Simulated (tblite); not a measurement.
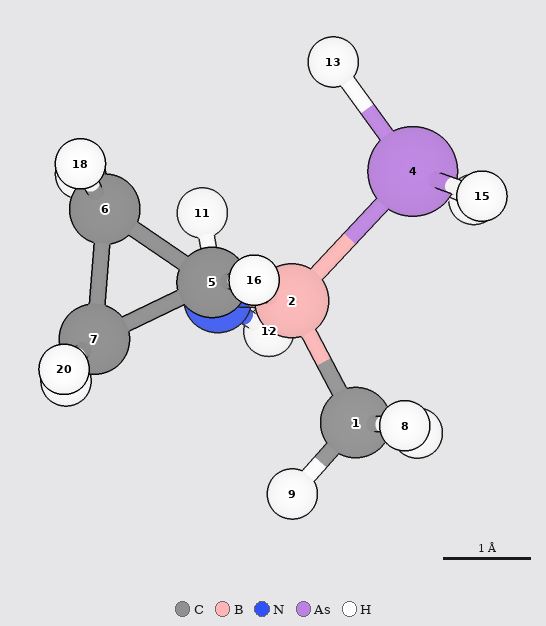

*The starting structure (ball-and-stick view, seen at a tilt; atoms are numbered from 1 in the order of the input).*

**Geometry relaxation, with input and output: C4H13AsBN (part 1 of 4)**

- system: C4H13AsBN
- method: GFN2-xTB geometry optimisation, gas phase (tblite 0.8.0)

It belongs to a series of runs on one base structure; here: H on B replaced by CH3.

### The input
```
{"job": {"kind": "relax", "xc": "GFN2-xTB", "basis": "xTB"}, "charge": 0, "multiplicity": 1}
C     -0.997600    -1.151500    -1.243300
B     -0.532400    -0.140700    -0.088900
N     -0.701600    -0.825400     1.300700
As    -1.681400     1.564700    -0.176400
C      1.018600     0.269900    -0.357600
C      1.898000     0.647700     0.814600
C      2.089800    -0.691200     0.124000
H     -0.828900    -0.683300    -2.233800
H     -0.430600    -2.102200    -1.179500
H     -2.092700    -1.371300    -1.129100
H     -0.745400    -0.079900     2.028600
H     -1.653200    -1.284100     1.320500
H     -0.995000     2.442200     0.931800
H     -3.085500     0.981700     0.188500
H     -1.464400     2.000000    -1.651900
H      1.277600     0.787200    -1.302400
H      1.470500     0.572500     1.837900
H      2.701900     1.375800     0.580700
H      1.746800    -1.557800     0.738700
H      3.000400    -0.743800    -0.506100
```

The first line tells a small driver script what to run in tblite; the rest is the geometry in Å.

Run on 1 CPU thread, shared host.

Launched with:
```bash
OMP_NUM_THREADS=1 python <driver script> task.json out
```

### The program's output
```
step      E/eV     max force
  0    -587.37721    1.952
  1    -587.71137    1.608
  2    -588.21575    1.395
  3    -588.39289    1.025
  4    -588.69632    1.215
  5    -588.85996    1.270
  6    -589.01364    0.969
  7    -589.13578    1.046
  8    -589.32344    0.953
  9    -589.57810    1.471
 10    -589.85022    1.641
 11    -590.07653    0.797
 12    -590.17862    0.633
 13    -590.23776    0.537
 14    -590.28277    0.607
 15    -590.31486    0.445
 16    -590.34122    0.431
 17    -590.36352    0.410
 18    -590.37981    0.286
 19    -590.39016    0.258
 20    -590.39903    0.209
 21    -590.40805    0.266
 22    -590.41593    0.252
 23    -590.42328    0.177
 24    -590.42967    0.196
 25    -590.43474    0.190
 26    -590.43788    0.128
 27    -590.43970    0.094
 28    -590.44115    0.118
 29    -590.44272    0.145
 30    -590.44426    0.129
 31    -590.44550    0.087
 32    -590.44646    0.083
 33    -590.44744    0.081
 34    -590.44865    0.088
 35    -590.44993    0.097
 36    -590.45103    0.093
 37    -590.45194    0.069
 38    -590.45273    0.078
 39    -590.45348    0.077
 40    -590.45427    0.104
 41    -590.45510    0.102
 42    -590.45592    0.072
 43    -590.45665    0.050
 44    -590.45725    0.049
 45    -590.45781    0.061
 46    -590.45847    0.068
 47    -590.45924    0.063
 48    -590.46010    0.077
 49    -590.46099    0.077
 50    -590.46188    0.068
 51    -590.46272    0.068
 52    -590.46336    0.051
 53    -590.46375    0.046
 54    -590.46405    0.033
 55    -590.46438    0.048
 56    -590.46482    0.057
 57    -590.46534    0.054
 58    -590.46584    0.053
 59    -590.46634    0.046
 60    -590.46691    0.062
 61    -590.46760    0.063
 62    -590.46843    0.058
 63    -590.46935    0.066
 64    -590.47041    0.076
 65    -590.47159    0.084
 66    -590.47288    0.103
 67    -590.47396    0.091
 68    -590.47494    0.079
 69    -590.47567    0.071
 70    -590.47647    0.066
 71    -590.47721    0.067
 72    -590.47814    0.065
 73    -590.47943    0.094
 74    -590.48117    0.105
 75    -590.48268    0.080
 76    -590.48365    0.071
 77    -590.48442    0.080
 78    -590.48519    0.066
 79    -590.48637    0.055
 80    -590.48697    0.065
 81    -590.48769    0.070
 82    -590.48832    0.061
 83    -590.48914    0.049
 84    -590.48965    0.041
 85    -590.48988    0.033
 86    -590.49005    0.033
 87    -590.49024    0.028
 88    -590.49066    0.032
 89    -590.49091    0.033
 90    -590.49117    0.031
 91    -590.49137    0.025
 92    -590.49156    0.025
 93    -590.49178    0.029
 94    -590.49204    0.035
 95    -590.49230    0.039
 96    -590.49262    0.041
 97    -590.49305    0.041
 98    -590.49363    0.051
 99    -590.49426    0.055
100    -590.49477    0.048
101    -590.49513    0.047
102    -590.49548    0.049
103    -590.49599    0.050
104    -590.49674    0.070
105    -590.49777    0.080
106    -590.49908    0.089
107    -590.50081    0.122
108    -590.50302    0.130
109    -590.50372    0.199
110    -590.50756    0.148
111    -590.50996    0.115
112    -590.51334    0.205
113    -590.51566    0.122
114    -590.51756    0.106
115    -590.51996    0.176
116    -590.52273    0.089
117    -590.52519    0.059
118    -590.52667    0.074
119    -590.52740    0.074
120    -590.52836    0.061
121    -590.52936    0.046
122    -590.52992    0.045
123    -590.53050    0.053
124    -590.53116    0.068
125    -590.53201    0.072
126    -590.53315    0.090
127    -590.53404    0.066
128    -590.53499    0.075
129    -590.53592    0.082
130    -590.53691    0.069
131    -590.53784    0.060
132    -590.53865    0.060
133    -590.53929    0.053
134    -590.53981    0.049
135    -590.54026    0.039
136    -590.54060    0.033
137    -590.54084    0.032
138    -590.54102    0.032
139    -590.54115    0.023
140    -590.54127    0.025
141    -590.54139    0.024
142    -590.54154    0.025
143    -590.54170    0.025
144    -590.54187    0.032
145    -590.54204    0.037
146    -590.54220    0.037
147    -590.54240    0.029
148    -590.54267    0.032
149    -590.54304    0.034
150    -590.54348    0.049
151    -590.54395    0.050
152    -590.54436    0.041
153    -590.54484    0.052
154    -590.54544    0.050
155    -590.54619    0.050
156    -590.54678    0.049
157    -590.54739    0.073
158    -590.54799    0.061
159    -590.54890    0.057
160    -590.54967    0.074
161    -590.55065    0.084
162    -590.55185    0.083
163    -590.55289    0.090
164    -590.55393    0.068
165    -590.55489    0.077
166    -590.55535    0.052
167    -590.55572    0.057
168    -590.55614    0.041
169    -590.55683    0.044
170    -590.55716    0.054
171    -590.55753    0.045
172    -590.55778    0.026
173    -590.55790    0.020
174    -590.55799    0.019
175    -590.55807    0.017
176    -590.55814    0.015
177    -590.55819    0.014
178    -590.55824    0.016
179    -590.55829    0.017
180    -590.55835    0.016
181    -590.55842    0.019
182    -590.55849    0.016
183    -590.55856    0.020
184    -590.55864    0.022
185    -590.55875    0.027
186    -590.55891    0.029
187    -590.55910    0.032
188    -590.55931    0.034
189    -590.55952    0.033
190    -590.55973    0.029
191    -590.55993    0.026
192    -590.56007    0.022
193    -590.56016    0.021
194    -590.56023    0.020
195    -590.56028    0.020
196    -590.56033    0.012
197    -590.56035    0.009
```

### Trajectory as extended XYZ (Å, eV, eV/Å), 41 of the 198 frames kept, from step=0 to step=197
```
20
Properties=species:S:1:pos:R:3:forces:R:3 step=0 energy=-587.37721
C    -0.9976   -1.1515   -1.2433   -0.5960  -0.4140  -0.3670
B    -0.5324   -0.1407   -0.0889    1.0830  -0.9510   0.4880
N    -0.7016   -0.8254    1.3007   -1.5690   0.7180   0.0990
As   -1.6814    1.5647   -0.1764    1.1730  -1.5540   0.1360
C     1.0186    0.2699   -0.3576    0.2240  -0.1330   0.5100
C     1.8980    0.6477    0.8146    0.4210  -0.2080  -0.2180
C     2.0898   -0.6912    0.1240   -0.0130   0.3890   0.2930
H    -0.8289   -0.6833   -2.2338   -0.1560  -0.4470   0.2940
H    -0.4306   -2.1022   -1.1795   -0.5330   0.6420  -0.2330
H    -2.0927   -1.3713   -1.1291    0.7240  -0.0610  -0.3290
H    -0.7454   -0.0799    2.0286    0.1490  -0.7230  -0.3330
H    -1.6532   -1.2841    1.3205    1.2610   0.4560   0.1010
H    -0.9950    2.4422    0.9318   -1.2280   0.0930  -0.9810
H    -3.0855    0.9817    0.1885    0.4790   1.3970  -0.3020
H    -1.4644    2.0000   -1.6519   -0.7960   0.6280   1.0630
H     1.2776    0.7872   -1.3024   -0.2470  -0.2450   0.4070
H     1.4705    0.5725    1.8379    0.5350   0.4920  -0.9600
H     2.7019    1.3758    0.5807   -0.7110  -0.3290   0.7510
H     1.7468   -1.5578    0.7387    0.5450   0.7500  -1.0630
H     3.0004   -0.7438   -0.5061   -0.7440  -0.5000   0.6440
20
Properties=species:S:1:pos:R:3:forces:R:3 step=5 energy=-588.85996
C    -1.0020   -1.1813   -1.2541   -0.2090  -0.8260  -0.4280
B    -0.3996   -0.3301   -0.0594   -0.2080  -0.0390   0.4860
N    -0.7605   -0.7768    1.3018   -0.2880  -0.6590   0.4870
As   -1.5367    1.3804   -0.1972   -0.6680   1.0320  -0.3170
C     1.0454    0.2383   -0.3195    0.2450  -0.1180  -0.0700
C     1.9352    0.6494    0.8089    0.1750   0.1700   0.3620
C     2.1343   -0.6622    0.1367    0.4350  -0.5030   0.1150
H    -0.8489   -0.7301   -2.2411    0.0730   0.0370   0.1250
H    -0.4806   -2.1251   -1.2482   -0.0120  -0.5070  -0.3230
H    -2.0813   -1.4027   -1.1712    0.2830   0.0920   0.1110
H    -0.7043   -0.1168    2.0783    0.1430  -0.3510  -0.2810
H    -1.6272   -1.3152    1.3510    0.4240   0.2130   0.1500
H    -1.2636    2.4824    0.7310   -0.1530   0.4110   0.0660
H    -2.9760    1.2932    0.1230   -0.2340   0.2840  -0.0460
H    -1.6492    2.1691   -1.4306   -0.3630   0.6880  -0.1950
H     1.2246    0.7521   -1.2540   -0.0080   0.1070  -0.3320
H     1.5154    0.6561    1.7998   -0.0470  -0.0860   0.2170
H     2.6816    1.4205    0.6801   -0.0050   0.0200  -0.1940
H     1.7948   -1.5501    0.6389    0.0500  -0.1030   0.2260
H     2.9934   -0.8406   -0.4772    0.3680   0.1380  -0.1600
20
Properties=species:S:1:pos:R:3:forces:R:3 step=10 energy=-589.85022
C    -0.9567   -1.3982   -1.2786    0.4560   0.5580   0.5370
B    -0.2959   -0.6337    0.0336    0.8990  -0.4440  -1.2990
N    -0.7394   -0.9222    1.3318   -0.0140   0.5550  -0.6950
As   -1.6822    1.6797   -0.3770   -0.2180   0.3570   0.0620
C     1.1137    0.1407   -0.2739   -0.5260  -0.1670   0.0850
C     2.0142    0.6061    0.8617   -0.4970   0.0230  -0.3940
C     2.2930   -0.7102    0.1893   -0.4700   0.3840  -0.3260
H    -0.8163   -0.7772   -2.1783    0.2350  -0.3010   0.2610
H    -0.5400   -2.4046   -1.4737   -0.3300   0.6620   0.1710
H    -2.0346   -1.4491   -1.1559   -0.1340  -0.3850   0.1000
H    -0.5783   -0.2803    2.0772    0.5050   0.1780   0.4680
H    -1.6108   -1.3777    1.4800   -0.4530  -0.5320  -0.0290
H    -1.5346    2.7681    0.6328    0.2580   0.1000   0.0250
H    -3.1069    1.6864    0.0549   -0.2770  -0.1400  -0.1240
H    -2.0061    2.7140   -1.3984   -0.1250   0.2090  -0.1010
H     1.1784    0.6963   -1.2518    0.1030  -0.6480   0.9770
H     1.5585    0.6648    1.8537    0.3690  -0.3030  -0.2700
H     2.6723    1.4512    0.6666   -0.0620  -0.3110  -0.0240
H     1.9151   -1.6006    0.6819    0.6260   0.0670   0.0420
H     3.1514   -0.8428   -0.4789   -0.3460   0.1370   0.5320
20
Properties=species:S:1:pos:R:3:forces:R:3 step=15 energy=-590.31486
C    -0.9270   -1.4409   -1.2532   -0.1660  -0.0240  -0.1160
B    -0.2185   -0.7843    0.0012   -0.2900   0.3350   0.0370
N    -0.7709   -0.8933    1.2697   -0.2270   0.0010   0.1260
As   -1.8049    1.8925   -0.4417    0.0950  -0.0940  -0.1420
C     1.0852    0.0534   -0.2410    0.1060   0.0280  -0.0290
C     1.9704    0.5943    0.8446    0.2290  -0.2210   0.2020
C     2.3041   -0.7136    0.1920    0.2400  -0.0650   0.2510
H    -0.7528   -0.8217   -2.1300   -0.0540   0.0730  -0.0790
H    -0.5934   -2.4346   -1.5273    0.2080  -0.1480   0.1380
H    -2.0029   -1.5194   -1.1101   -0.0830   0.0480   0.0300
H    -0.4433   -0.3733    2.0690    0.1290  -0.1040  -0.0640
H    -1.5892   -1.4433    1.4932    0.1620   0.0490  -0.1370
H    -1.5787    2.9182    0.6158    0.0080   0.1080   0.0010
H    -3.2274    1.8047    0.0047   -0.0880   0.0570  -0.0480
H    -2.1680    2.9745   -1.4244   -0.0860   0.0320   0.1520
H     1.1811    0.5970   -1.1690   -0.0530  -0.0480  -0.3050
H     1.6227    0.6005    1.8681    0.0170  -0.0610   0.0040
H     2.6457    1.4186    0.6277   -0.3100  -0.0770  -0.0530
H     2.0768   -1.6209    0.7329    0.2040  -0.0120   0.1090
H     3.1860   -0.7980   -0.4251   -0.0410   0.1220  -0.0760
20
Properties=species:S:1:pos:R:3:forces:R:3 step=20 energy=-590.39903
C    -0.9414   -1.4508   -1.2592   -0.0360   0.0980   0.0490
B    -0.2467   -0.7575   -0.0122    0.0110  -0.0890   0.0840
N    -0.8010   -0.8598    1.2549    0.0500  -0.0560   0.0260
As   -1.8344    1.9493   -0.4770   -0.0690   0.0750   0.0180
C     1.1021    0.0107   -0.2314   -0.0170  -0.1070   0.0050
C     1.9788    0.5572    0.8650   -0.0980   0.1190  -0.0520
C     2.3432   -0.7305    0.2202    0.0010  -0.0270  -0.1000
H    -0.7582   -0.8327   -2.1369   -0.1690  -0.0730  -0.0990
H    -0.5673   -2.4473   -1.4953    0.0360   0.1010   0.1250
H    -2.0163   -1.5378   -1.1014    0.0060  -0.0080  -0.1300
H    -0.3727   -0.4314    2.0612   -0.1100  -0.1010  -0.0140
H    -1.5727   -1.4696    1.4741    0.0110   0.1380   0.0380
H    -1.5961    2.9755    0.5922   -0.0120  -0.0700  -0.0240
H    -3.2663    1.8597   -0.0300    0.0730  -0.0100   0.0080
H    -2.2434    3.0679   -1.3915   -0.0070   0.0280  -0.0220
H     1.1800    0.5342   -1.1839    0.1480  -0.0790   0.0690
H     1.6417    0.5622    1.8899   -0.0580  -0.0340   0.0190
H     2.5821    1.4121    0.6091    0.0550   0.1430   0.0720
H     2.1834   -1.6405    0.7785    0.0540  -0.0230  -0.0010
H     3.2001   -0.7601   -0.4292    0.1300  -0.0250  -0.0740
20
Properties=species:S:1:pos:R:3:forces:R:3 step=25 energy=-590.43474
C    -0.9616   -1.4353   -1.2597   -0.0180  -0.0120  -0.0170
B    -0.2531   -0.7635   -0.0101    0.0250   0.0590  -0.0530
N    -0.8005   -0.8687    1.2575    0.0520  -0.0530  -0.0080
As   -1.8586    1.9944   -0.5057    0.0320  -0.0050  -0.0230
C     1.1177   -0.0334   -0.2271    0.0820   0.0230  -0.0420
C     1.9756    0.5540    0.8629    0.0580  -0.0540   0.0040
C     2.3813   -0.7341    0.2209    0.0320   0.0670   0.0350
H    -0.8138   -0.8589   -2.1711    0.0750   0.0180   0.0030
H    -0.5413   -2.4242   -1.4386   -0.0470   0.0010  -0.0410
H    -2.0343   -1.5515   -1.1329   -0.0800  -0.0690   0.0890
H    -0.3603   -0.4845    2.0740    0.0590   0.0430   0.0930
H    -1.5881   -1.4477    1.4817   -0.1890  -0.0100  -0.0190
H    -1.6087    2.9897    0.5832    0.0040  -0.0220   0.0190
H    -3.2759    1.8847   -0.0383   -0.0120  -0.0200   0.0280
H    -2.2873    3.1316   -1.3853   -0.0100   0.0370  -0.0290
H     1.2241    0.4764   -1.1809   -0.0120  -0.0070  -0.0400
H     1.6337    0.5319    1.8893   -0.0150  -0.0150  -0.0700
H     2.5499    1.4410    0.6279   -0.0400  -0.0590   0.0310
H     2.2616   -1.6444    0.7942    0.0550   0.0680  -0.0390
H     3.2346   -0.7467   -0.4449   -0.0530   0.0120   0.0810
20
Properties=species:S:1:pos:R:3:forces:R:3 step=30 energy=-590.44426
C    -0.9699   -1.4424   -1.2575   -0.0010  -0.0160   0.0100
B    -0.2470   -0.7727   -0.0099   -0.0160  -0.0720   0.0310
N    -0.7876   -0.8961    1.2626   -0.0050   0.0210   0.0130
As   -1.8763    2.0329   -0.5273    0.0060  -0.0040  -0.0590
C     1.1328   -0.0508   -0.2315   -0.0430  -0.0040   0.0090
C     1.9800    0.5473    0.8630   -0.0420   0.0170  -0.0120
C     2.4031   -0.7309    0.2251    0.0100  -0.0150   0.0080
H    -0.8133   -0.8671   -2.1695   -0.0440   0.0180   0.0400
H    -0.5516   -2.4308   -1.4457   -0.0130   0.0000   0.0050
H    -2.0436   -1.5721   -1.1200    0.0490   0.0350   0.0220
H    -0.3475   -0.5094    2.0829   -0.0340  -0.0440  -0.0430
H    -1.6165   -1.4282    1.4792    0.0600   0.0890  -0.0720
H    -1.6199    3.0027    0.5816    0.0110   0.0070   0.0080
H    -3.2870    1.9021   -0.0390    0.0100  -0.0070  -0.0080
H    -2.3187    3.1855   -1.3918    0.0040  -0.0360   0.0600
H     1.2349    0.4549   -1.1881   -0.0010  -0.0010  -0.0190
H     1.6262    0.5166    1.8830   -0.0230  -0.0050   0.0030
H     2.5389    1.4430    0.6365    0.0130   0.0120   0.0020
H     2.3030   -1.6391    0.7996    0.0010  -0.0280   0.0170
H     3.2550   -0.7348   -0.4362    0.0560   0.0320  -0.0160
```

The GFN2-xTB geometry optimisation behind this (20 atoms in its input) took 2.4 s (wall time) on one thread of Arm Neoverse N1, with a peak memory of 0.18 GiB. The machine was shared with other jobs, which can slow a run.
